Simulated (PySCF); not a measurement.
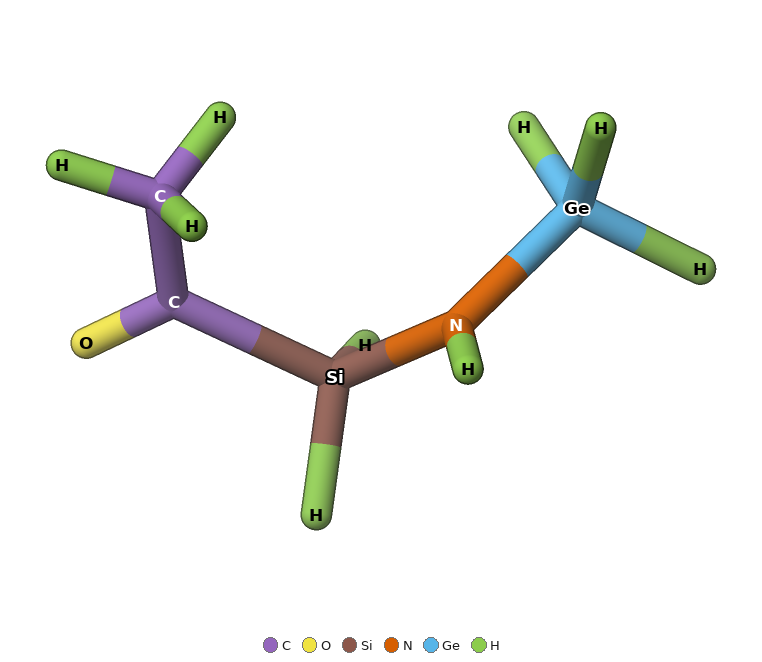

Simulated data, not a measurement (program: PySCF).

A stick model of a molecule. Every bond is drawn as one stick, whatever its order.

Description:

Formula C2H9GeNOSi. As SMILES it reads `CC(=O)[SiH2][NH][GeH3]`. Among its groups: Si–H bond, Si–N bond. This geometry has C1 symmetry. Coordination: 1 C tetrahedral; 1 C trigonal planar; 1 Si tetrahedral; 1 N trigonal planar; 1 Ge tetrahedral.

Cost: the PBE0-D3(BJ)/def2-SVP geometry optimisation behind this (15 atoms in its input) took 3.3 min on one thread (processor not recorded).
